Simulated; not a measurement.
**Te on W(110): change of the work function**

How does Te on the longbridge site change the work function of W(110) as the layer fills?

Calculated with an electronic-structure code; plane-wave DFT, r2SCAN, built-in PAW.

## 1. The starting structure

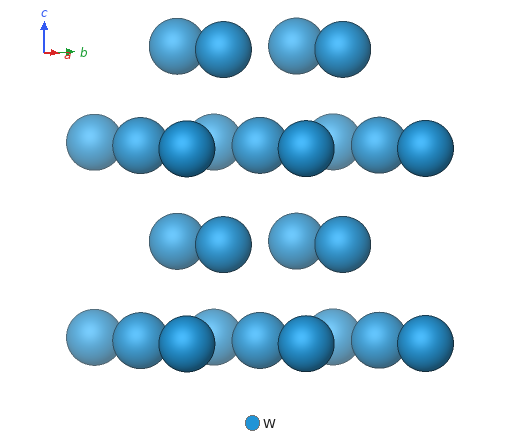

The cell as given, from the side, with the c axis up (tungsten blue). 2×2×1 cells are drawn. Some periodic images of atoms are drawn too.

The cell holds 4 atoms: 4 W. Its edges and angles: a = 2.737 Å, b = 2.737 Å, c = 24.703 Å, α = 90.0°, β = 90.0°, γ = 70.5°. Vacuum lies along c.

## 2. The clean slab

The bare slab comes first, as the zero from which every change is counted. The two lowest layers are held at bulk places and the upper ones relax. The dipole correction removes the false field that a one-sided slab makes across the periodic vacuum, so each face gets a flat vacuum level of its own.

Input file input.yaml:

```yaml
crystal:
  lattice:
    - [2.2344574285, -1.58, 0.0]
    - [2.2344574285, 1.58, 0.0]
    - [0.0, 0.0, 24.7033722856]
  atoms:
    - { symbol: W, position: [0.0, 0.0, 0.3643227287] }
    - { symbol: W, position: [0.5, 0.5, 0.4547742429] }
    - { symbol: W, position: [0.0, 0.0, 0.5452257571] }
    - { symbol: W, position: [0.5, 0.5, 0.6356772713] }
kpoints:
  mp_grid: { grid: [12, 12, 1] }
hamiltonian:
  xc: r2scan
scf:
  occupations: { method: fermi_dirac, width: 0.1 }
  convergence: { dr2_threshold: 1.0e-08 }
efield:
  axis: 3
  dipole_correction: true
  ramp_position: 0.97
  ramp_width: 0.06
relax:
  f_tol: 0.02
  max_steps: 60
  constraints: [{ sites: [0, 1] }]
output:
  write_potential: true
  write_density: true
  volumetric_format: npy
```

Command:

```bash
$ dft run input.yaml --threads 4 --pin off --max-ram 12288MiB --backend cpu --events-out ev --progress --plain --runs-dir out
```

Numbers of over 12 decimals in the logs are rounded to 6 here.

What it wrote:

```text
Engine: dft, aarch64-unknown-linux-gnu
Pseudopotentials: kind: paw
Pseudopotential: W, paw, valence charge 14, recommended cutoff 500 eV (meta_gga), W.paw
Functional definition: r2SCAN
  parameter k0 = 0.174
  parameter k1 = 0.065
  parameter a1 = 4.9479
  exchange = r2scan_x(k0 = k0, k1 = k1, a1 = a1)
  correlation = r2scan_c
Crystal: 4 atoms, lattice volume = 174.428 Å³
Basis set: ecut = 500 eV, 4359 PW (Γ), exchange–correlation on 80×80×768 points (64 copies of the dense FFT grid, shifted against one another)
Bands: 34, of which v1, the nominal top of the filled ones, is band 28 counted from 1 (27 counted from 0)
Symmetry: 4 space group operations
k-points: 43 of 144
Non-local potential: W, projectors of the file, l = 0: 3, l = 1: 2, l = 2: 2, l = 3: 1
PAW form: soft (Blöchl's): semilocal exchange-correlation on the pseudo side does not see the compensation charge
PAW frozen core: W, regenerated for the run's functional (the file was generated under x = pbe(κ = 0.804, μ = 0.219515), c = pbe(β = 0.066725))
PAW one-centre angular grid: W, 590 points (default); XC on 160 Gauss nodes
Initial density: superposition of atomic densities (neutral atoms: chi_scale 0, normalization atom), corrected by the library's trained network
Initial wavefunctions: pseudopotential atomic-orbital guess
Functional: x = r2scan, c = r2scan; τ floored in thin density (d = 2e-4 eV/Å³)
SCF iter   1: F=—  HF=-41586.115813 eV  |F-HF|=—  |Δ(HF+E_count)|=         —  Δρ=1.04e-2  dr2=1.97e0  dr2_τ=2.08e-1  ethr=1.77e-3  p=0.000 e·Å  D=8.04e-14 V/Å  ΔV_dip=-0.00 eV  dr2_dipole=6.48e-7  V_vac-E_F(+/−)=5.20/5.20 eV  ⟨swp⟩=8.4  Hψ=16082  notcnv=0  defer=18
efield: sawtooth ramp at fractional position 0.9700 (set: `efield.ramp_position`, or a place that a band, a saddle search or an elastic batch's reference lends), width 0.0600; the density the first Hamiltonian is built on has a dipole p = 0.000 e·Å; the dipole correction subtracts the counter field D = 8.04e-14 V/Å, which shifts the + side's vacuum level by -0.00 eV against the − side's; the planar-averaged density in the ramp window peaks in size at 1.2e-5 e/Å³
automatic band count: the SCF goes on with 40 bands, as 34 were too few: the levels above may hold too much charge
preconditioner: auto → LDOS  [metal: Δε(μ)=0.050 eV  Ē_g=6.439 eV  σ=0.100 eV  W_gap=0.12  n_scr=16 (ndim 8)  ℏωp=13.8 eV  f_vac=0.560  D(μ)=3.08/eV (n_scr^D=14)  β→1.0]
SCF iter   2: F=—  HF=-41586.085030 eV  |F-HF|=—  |Δ(HF+E_count)|=   3.08e-2  Δρ=3.54e-3  dr2=1.20e-1  dr2_τ=2.83e-2  ethr=1.77e-3  p=-0.000 e·Å  D=-7.43e-6 V/Å  ΔV_dip=0.00 eV  dr2_dipole=6.34e-7  V_vac-E_F(+/−)=4.97/4.97 eV  ⟨swp⟩=2.1  Hψ=2486  notcnv=0  defer=50
SCF iter   3: F=—  HF=-41586.085635 eV  |F-HF|=—  |Δ(HF+E_count)|=   6.05e-4  Δρ=7.09e-4  dr2=4.86e-3  dr2_τ=1.14e-4  ethr=2.15e-4  p=-0.000 e·Å  D=-1.16e-6 V/Å  ΔV_dip=0.00 eV  dr2_dipole=1.32e-8  V_vac-E_F(+/−)=4.98/4.98 eV  ⟨swp⟩=2.0  Hψ=2076  notcnv=0  defer=50
SCF iter   4: F=—  HF=-41586.085838 eV  |F-HF|=—  |Δ(HF+E_count)|=   2.04e-4  Δρ=2.31e-4  dr2=2.17e-4  dr2_τ=9.11e-6  ethr=8.67e-6  p=-0.000 e·Å  D=-1.26e-6 V/Å  ΔV_dip=0.00 eV  dr2_dipole=1.57e-9  V_vac-E_F(+/−)=4.99/4.99 eV  ⟨swp⟩=2.2  Hψ=2328  notcnv=0  defer=50
SCF iter   5: F=—  HF=-41586.085860 eV  |F-HF|=—  |Δ(HF+E_count)|=   2.12e-5  Δρ=8.97e-5  dr2=2.50e-5  dr2_τ=1.46e-6  ethr=3.88e-7  p=-0.000 e·Å  D=-1.27e-6 V/Å  ΔV_dip=0.00 eV  dr2_dipole=3.12e-11  V_vac-E_F(+/−)=4.98/4.98 eV  ⟨swp⟩=3.3  Hψ=3263  notcnv=0  defer=50
SCF iter   6: F=—  HF=-41586.085863 eV  |F-HF|=—  |Δ(HF+E_count)|=   3.81e-6  Δρ=2.20e-5  dr2=1.64e-6  dr2_τ=1.45e-7  ethr=4.46e-8  p=-0.000 e·Å  D=-5.81e-7 V/Å  ΔV_dip=0.00 eV  dr2_dipole=2.25e-13  V_vac-E_F(+/−)=4.98/4.98 eV  ⟨swp⟩=2.9  Hψ=3102  notcnv=0  defer=50
SCF iter   7: F=—  HF=-41586.085862 eV  |F-HF|=—  |Δ(HF+E_count)|=   9.53e-7  Δρ=7.59e-6  dr2=1.09e-7  dr2_τ=5.66e-9  ethr=2.93e-9  p=-0.000 e·Å  D=-3.13e-7 V/Å  ΔV_dip=0.00 eV  dr2_dipole=7.02e-12  V_vac-E_F(+/−)=4.98/4.98 eV  ⟨swp⟩=2.3  Hψ=2472  notcnv=0  defer=50
SCF iter   8: F=—  HF=-41586.085863 eV  |F-HF|=—  |Δ(HF+E_count)|=   1.49e-7  Δρ=2.54e-6  dr2=1.86e-8  dr2_τ=2.68e-9  ethr=1.79e-11  p=-0.000 e·Å  D=-1.02e-7 V/Å  ΔV_dip=0.00 eV  dr2_dipole=2.04e-12  V_vac-E_F(+/−)=4.98/4.98 eV  ⟨swp⟩=12.8  Hψ=12667  notcnv=0
SCF iter   9: F=-41586.085863 eV  HF=-41586.085863 eV  |F-HF|=1.28e-9  |Δ(HF+E_count)|=   1.06e-9  Δρ=6.59e-7  dr2=1.09e-9  dr2_τ=8.87e-11  ethr=1.79e-11  p=-0.000 e·Å  D=-2.56e-8 V/Å  ΔV_dip=0.00 eV  dr2_dipole=3.86e-15  V_vac-E_F(+/−)=4.98/4.98 eV  ⟨swp⟩=11.7  Hψ=11303  notcnv=0
SCF 1 converged in 9 iterations: F = -41586.085863 eV  dr2 = 1.09e-9
  greatest PAW one-centre occupation: 0.999 electrons in one spin orbital (limit 2), on the W atom at site 0 (counted from 0), in its partial waves of l = 0
relax step   1: F+E_penalty+E_count = -41586.08586262 eV  Δ(F+E_penalty+E_count) = +0.000e0 eV  max|allowed force component| = 7.143e-1 eV/Å  Δτ_max = 0.0000 Å  (9 SCF iters, accepted)
Bands: 40, of which v1, the nominal top of the filled ones, is band 28 counted from 1 (27 counted from 0)
Initial density: handed on by an earlier stage of this run
Initial wavefunctions: those handed on with the density
iter 1 solved again at ethr=1.45e-3 eV; its pass at ethr=3.10e-3 eV (dr2=8.14e-1 eV) is discarded
SCF iter   1: F=—  HF=-41585.426682 eV  |F-HF|=—  |Δ(HF+E_count)|=         —  Δρ=1.09e-2  dr2=7.75e-1  dr2_τ=3.68e0  ethr=1.45e-3  p=0.000 e·Å  D=7.70e-7 V/Å  ΔV_dip=-0.00 eV  dr2_dipole=1.08e-1  V_vac-E_F(+/−)=4.95/4.95 eV  ⟨swp⟩=1.7  Hψ=7120  notcnv=0  defer=44
efield: sawtooth ramp at fractional position 0.9700 (set: `efield.ramp_position`, or a place that a band, a saddle search or an elastic batch's reference lends), width 0.0600; the density the first Hamiltonian is built on has a dipole p = 0.000 e·Å; the dipole correction subtracts the counter field D = 7.70e-7 V/Å, which shifts the + side's vacuum level by -0.00 eV against the − side's; the planar-averaged density in the ramp window peaks in size at 1.7e-6 e/Å³
preconditioner: auto → LDOS  [metal: Δε(μ)=0.008 eV  Ē_g=6.574 eV  σ=0.100 eV  W_gap=0.02  n_scr=16 (ndim 8)  ℏωp=13.8 eV  f_vac=0.567  D(μ)=2.79/eV (n_scr^D=12)  β→1.0]
SCF iter   2: F=—  HF=-41586.056266 eV  |F-HF|=—  |Δ(HF+E_count)|=   6.30e-1  Δρ=8.10e-3  dr2=5.08e-1  dr2_τ=1.94e-2  ethr=1.38e-3  p=0.020 e·Å  D=2.10e-2 V/Å  ΔV_dip=-0.52 eV  dr2_dipole=7.38e-2  V_vac-E_F(+/−)=4.52/5.04 eV  ⟨swp⟩=3.4  Hψ=3621  notcnv=0  defer=45
[...]
relax step   4: F+E_penalty+E_count = -41586.10643834 eV  Δ(F+E_penalty+E_count) = -2.382e-3 eV  max|allowed force component| = 2.201e-2 eV/Å  Δτ_max = 0.0199 Å  (8 SCF iters, accepted)
SCF iter   1: F=—  HF=-41586.106210 eV  |F-HF|=—  |Δ(HF+E_count)|=         —  Δρ=1.46e-4  dr2=2.82e-4  dr2_τ=7.59e-4  ethr=2.39e-6  p=0.003 e·Å  D=3.41e-3 V/Å  ΔV_dip=-0.08 eV  dr2_dipole=8.21e-5  V_vac-E_F(+/−)=4.90/4.98 eV  ⟨swp⟩=2.0  Hψ=2844  notcnv=0  defer=58
efield: sawtooth ramp at fractional position 0.9700 (set: `efield.ramp_position`, or a place that a band, a saddle search or an elastic batch's reference lends), width 0.0600; the density the first Hamiltonian is built on has a dipole p = 0.003 e·Å; the dipole correction subtracts the counter field D = 3.41e-3 V/Å, which shifts the + side's vacuum level by -0.08 eV against the − side's; the planar-averaged density in the ramp window peaks in size at 2.0e-6 e/Å³
preconditioner: auto → LDOS  [metal: Δε(μ)=0.023 eV  Ē_g=6.452 eV  σ=0.100 eV  W_gap=0.06  n_scr=16 (ndim 8)  ℏωp=13.8 eV  f_vac=0.563  D(μ)=2.93/eV (n_scr^D=12)  β→1.0]
SCF iter   2: F=—  HF=-41586.106460 eV  |F-HF|=—  |Δ(HF+E_count)|=   2.50e-4  Δρ=6.84e-5  dr2=3.81e-5  dr2_τ=2.30e-6  ethr=5.03e-7  p=0.003 e·Å  D=3.45e-3 V/Å  ΔV_dip=-0.09 eV  dr2_dipole=3.49e-6  V_vac-E_F(+/−)=4.90/4.98 eV  ⟨swp⟩=2.1  Hψ=2679  notcnv=0  defer=58
SCF iter   3: F=—  HF=-41586.106454 eV  |F-HF|=—  |Δ(HF+E_count)|=   6.36e-6  Δρ=3.14e-5  dr2=5.77e-6  dr2_τ=2.93e-7  ethr=6.81e-8  p=0.003 e·Å  D=3.41e-3 V/Å  ΔV_dip=-0.08 eV  dr2_dipole=1.31e-9  V_vac-E_F(+/−)=4.90/4.98 eV  ⟨swp⟩=3.1  Hψ=3176  notcnv=0  defer=58
SCF iter   4: F=—  HF=-41586.106449 eV  |F-HF|=—  |Δ(HF+E_count)|=   5.01e-6  Δρ=7.11e-6  dr2=9.41e-8  dr2_τ=1.09e-8  ethr=1.03e-8  p=0.003 e·Å  D=3.39e-3 V/Å  ΔV_dip=-0.08 eV  dr2_dipole=8.12e-10  V_vac-E_F(+/−)=4.90/4.98 eV  ⟨swp⟩=2.3  Hψ=2371  notcnv=0  defer=58
SCF iter   5: F=—  HF=-41586.106449 eV  |F-HF|=—  |Δ(HF+E_count)|=   5.53e-8  Δρ=1.69e-6  dr2=1.23e-8  dr2_τ=1.16e-9  ethr=1.79e-11  p=0.003 e·Å  D=3.37e-3 V/Å  ΔV_dip=-0.08 eV  dr2_dipole=1.34e-9  V_vac-E_F(+/−)=4.90/4.98 eV  ⟨swp⟩=12.7  Hψ=12637  notcnv=0
SCF iter   6: F=-41586.106449 eV  HF=-41586.106449 eV  |F-HF|=6.11e-10  |Δ(HF+E_count)|=  4.87e-10  Δρ=5.73e-7  dr2=1.43e-9  dr2_τ=4.38e-11  ethr=1.79e-11  p=0.003 e·Å  D=3.36e-3 V/Å  ΔV_dip=-0.08 eV  dr2_dipole=2.53e-10  V_vac-E_F(+/−)=4.90/4.98 eV  ⟨swp⟩=11.0  Hψ=10808  notcnv=0
SCF 5 converged in 6 iterations: F = -41586.106449 eV  dr2 = 1.43e-9
relax step   5: F+E_penalty+E_count = -41586.10644905 eV  Δ(F+E_penalty+E_count) = -1.071e-5 eV  max|allowed force component| = 5.944e-3 eV/Å  Δτ_max = 0.0021 Å  (6 SCF iters, accepted)
NSCF: frozen V_eff on 43 k-points
the band table was solved once a step of the walk had ended and its energy, with any forces and stress, was formed, with the checks that follow a solve (9597 applications of the Hamiltonian). They found nothing against the state; the energy, forces and stress were not computed again (output.eigenvalues in the input reference)
iter 1 solved again at ethr=2.56e-12 eV; its pass at ethr=3.10e-3 eV (dr2=1.43e-9 eV) is discarded
SCF iter   1: F=—  HF=-41586.106449 eV  |F-HF|=—  |Δ(HF+E_count)|=         —  Δρ=5.73e-7  dr2=1.43e-9  dr2_τ=4.38e-11  ethr=2.56e-12  p=0.003 e·Å  D=3.36e-3 V/Å  ΔV_dip=-0.08 eV  dr2_dipole=2.53e-10  V_vac-E_F(+/−)=4.90/4.98 eV  ⟨swp⟩=2.7  Hψ=6592  notcnv=0
efield: sawtooth ramp at fractional position 0.9700 (kept from the solve that this one continues, or follows in the run), width 0.0600; the density the first Hamiltonian is built on has a dipole p = 0.003 e·Å; the dipole correction subtracts the counter field D = 3.36e-3 V/Å, which shifts the + side's vacuum level by -0.08 eV against the − side's; the planar-averaged density in the ramp window peaks in size at 2.0e-6 e/Å³
preconditioner: auto → LDOS  [metal: Δε(μ)=0.023 eV  Ē_g=6.450 eV  σ=0.100 eV  W_gap=0.06  n_scr=16 (ndim 8)  ℏωp=13.8 eV  f_vac=0.563  D(μ)=2.93/eV (n_scr^D=12)  β→1.0]
SCF iter   2: F=-41586.106449 eV  HF=-41586.106449 eV  |F-HF|=2.47e-10  |Δ(HF+E_count)|=  8.44e-10  Δρ=2.22e-7  dr2=3.37e-10  dr2_τ=8.08e-12  ethr=2.56e-12  p=0.003 e·Å  D=3.36e-3 V/Å  ΔV_dip=-0.08 eV  dr2_dipole=1.23e-11  V_vac-E_F(+/−)=4.90/4.98 eV  ⟨swp⟩=9.8  Hψ=9524  notcnv=0
SCF 6 converged in 2 iterations: F = -41586.106449 eV  dr2 = 3.37e-10
NSCF: frozen V_eff on 43 k-points
the band table was solved once a step of the walk had ended and its energy, with any forces and stress, was formed, with the checks that follow a solve (7731 applications of the Hamiltonian). They found nothing against the state; the energy, forces and stress were not computed again (output.eigenvalues in the input reference)
WARN: The output density's exchange-correlation potential varies sharply where the density is thin. Do not read a vacuum level from v_tot or v_xc, or from such a field of the output density. On a cell that repeats whose density bears no net charge and no dipole along the vacuum's axis use v_es (v_loc + v_h of the components); under efield.dipole_correction with no amplitude use v_es + v_field, which holds any externa [...]
SCF converged after 2 iterations
Free energy (F): -41586.106449 eV
Harris-Foulkes:  -41586.106449 eV  (|F-HF|=2.47e-10)
Internal energy: -41586.011850 eV  (E = F + TS)
E sigma→0 (E₀):  -41586.059149 eV
Entropy (-TS):   -0.094600 eV (-23.650 meV/atom)
Fermi energy:    5.101259 eV
Dipole field:    D = 0.003355 V/Å  (p = 0.003234 e·Å, saw-weighted, corrected)
Work function:   Φ+ = 4.9000 eV   Φ− = 4.9829 eV
Levels:          The Fermi level and band energies are counted from a zero that moves with the ramp; work functions are not
--- Per-component energies (eV) ---
  E_band       = -1346.646033
  E_kinetic    = 1795.600402
  E_local      = -71599.080510  (includes V_loc(G=0)·N_el)
  E_nonlocal   = 7.329682
  E_hartree    = 34981.120824
  E_xc         = -991.708777
  E_vxc        = -1033.698777  (∫ρ·V_xc dr)
  E_paw        = -34372.731223  (= ΣΔE_a)
  E_vpaw       = -532.783174  (= ΣTr[D̂ρ^β])
  E_aug_tail   = -0.000211  (compensation charges beyond the density's cutoff)
  E_vtau       = 53.740455  (kinetic-family band-sum trace: ∫τ·v_τ [+ j·A + Jᵃ·Aᵃ] dr)
  E_efield     = 0.000005  (sawtooth field / dipole correction)
  E_vefield    = 0.001375  (∫n·V_field dr)
  E_ewald      = 28595.809753
  E_core_change = -2.351795  (= ΣΔE_core)
  E_smearing   = -0.094600  (= −TS)
  E_closure    = -0.000000  (closes the sum)
  Σ components = -41586.106449   (vs F -41586.106449, Δ=0.00e0)
--- Forces (eV/Å), atoms counted from 1 ---
  atom   1  W      0.00000000     0.00000000     0.56452674
  atom   2  W      0.00000000    -0.00000000    -0.57197482
  atom   3  W      0.00000000     0.00000000     0.00594094
  atom   4  W      0.00000000     0.00000000     0.00150026
  max |Σ_I F_I| component: 6.87e-6 eV/Å
--- Band table (eV; the first three rows and the last of 43) ---
  k-point 0: bands = [... 24 lower, 3.6084, 3.6280, 3.8654, 4.3188, 4.6659, 5.6037, 5.9161, 7.0435, ... 8 higher]
  k-point 1: bands = [... 24 lower, 3.3879, 3.5998, 3.9944, 4.2961, 4.6810, 5.1871, 6.1691, 6.8459, ... 8 higher]
  k-point 2: bands = [... 24 lower, 3.1647, 3.3436, 3.7629, 4.1985, 4.8308, 5.2206, 6.6410, 6.7188, ... 8 higher]
  k-point 42: bands = [... 24 lower, 3.5811, 5.7545, 5.8282, 6.2874, 6.3005, 7.0466, 7.1204, 8.9479, ... 8 higher]
--- Relaxed structure (5 steps of the walk, 4 accepted, 0 SCFs on fresh bases) ---
  F+E_penalty+E_count = -41586.10644905 eV   max|allowed force component| = 5.944e-3 eV/Å
  atoms:
    - { symbol: W, position: [0.0, 0.0, 0.3643227287] }
    - { symbol: W, position: [0.5, 0.5, 0.4547742429] }
    - { symbol: W, position: [-3.1503594141972556e-19, 3.1503594141972556e-19, 0.545952] }
    - { symbol: W, position: [0.5, 0.5, 0.633776] }
```

Run time: 77 s. Hardware: 4 threads of Arm Neoverse V1, shared host; peak memory 0.98 GiB; 5.1 min of CPU time.

Relaxation path:

```csv
step,energy less that of the first step (eV),largest force component (eV/Å)
1,0.0000,0.7143
2,0.1023,1.8824
3,-0.0182,0.2247
4,-0.0206,0.0220
5,-0.0206,0.0059
```

Relaxation step 2 was tried and not accepted.

Forces are held to the 4 operations that the run works with; a distortion that breaks them can't arise in this run.

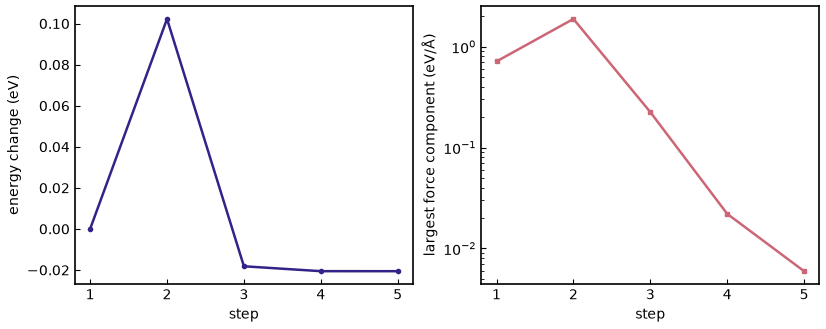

Energy and largest force along the relaxation.

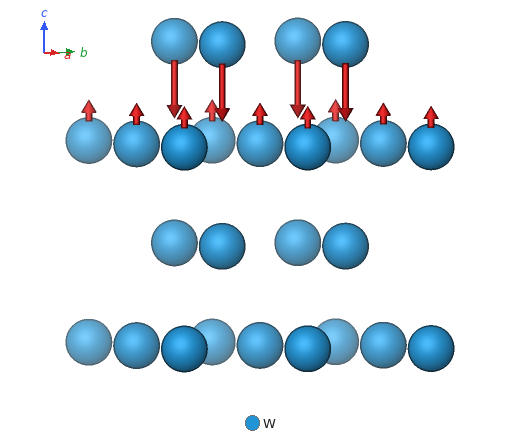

Displacements in the relaxation, exaggerated; the longest in the cell stands for 0.05 Å. 2×2×1 cells are drawn. Some periodic images of atoms are drawn too.

The atoms that moved most (Å):

```csv
atom,dx,dy,dz,length
W4,0.000,0.000,-0.047,0.047
W3,0.000,0.000,0.018,0.018
```

The relaxed structure:

```xyz
4
Lattice="2.2345 -1.5800 0.0000 2.2345 1.5800 0.0000 0.0000 0.0000 24.7034" Properties=species:S:1:pos:R:3
W     0.0000    0.0000    9.0000
W     2.2345    0.0000   11.2345
W     0.0000    0.0000   13.4868
W     2.2345    0.0000   15.6564
```

This step gave:

| Property | Result |
| --- | --- |
| energy at zero smearing | -41586.0591 eV |
| work function, upper face | 4.900 eV |
| work function, lower face | 4.983 eV |
| dipole along the normal | 0.003234 e·Å |
| step between the vacuum levels | -0.08288 eV |

Running mean over 2.234 Å of the planar mean; the ramp of the sawtooth is left out. Electron's electrostatic potential energy less the Fermi level against z:

```
z (Å)  electron's electrostatic potential energy less the Fermi level (eV)
    3                                                                 4.98
    4                                                                 4.98
    5                                                                 4.97
    6                                                                 4.84
    7                                                                 3.36
    8                                                                -5.64
    9                                                                -12.1
   10                                                                -12.4
   11                                                                -12.6
   12                                                                -12.5
   13                                                                -12.6
   14                                                                -13.0
   15                                                                -12.9
   16                                                                -11.2
   17                                                                -1.71
   18                                                                 4.20
   19                                                                 4.84
   20                                                                 4.90
   21                                                                 4.90
```

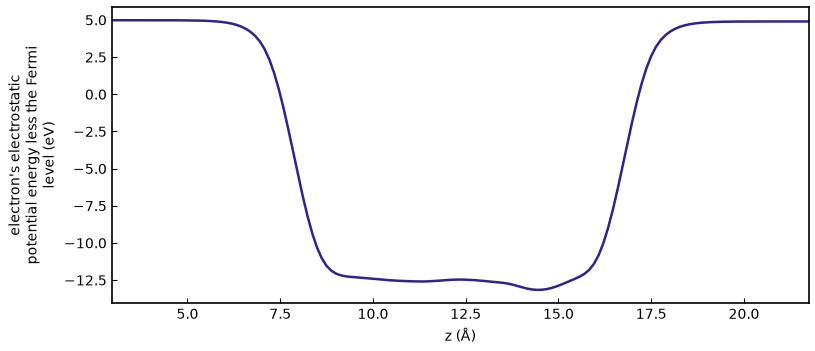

Electron's electrostatic potential energy less the Fermi level, plotted against z.

The relaxation took 5 steps and lowered the energy by 0.021 eV; the largest force on the free atoms ends at 0.0059 eV/Å.

The work function of the upper face is 4.90 eV.

(Part 1 of 5 ends here.)

[Logs are printed without paths, hosts, clocks, repeated set-up lines and the standing remarks that a program may print on its own settings, such as how far it seeks lower states.]

[Hosts, paths, dates, database ids (printed as entryN), source tags and the programs' standing remarks are cut or masked in the printed files.]

[Maps of the electrostatic potential energy from the program leave out the sawtooth potential of an applied field or a dipole correction, so their vacuum need not be flat; planar profiles and work functions include it.]
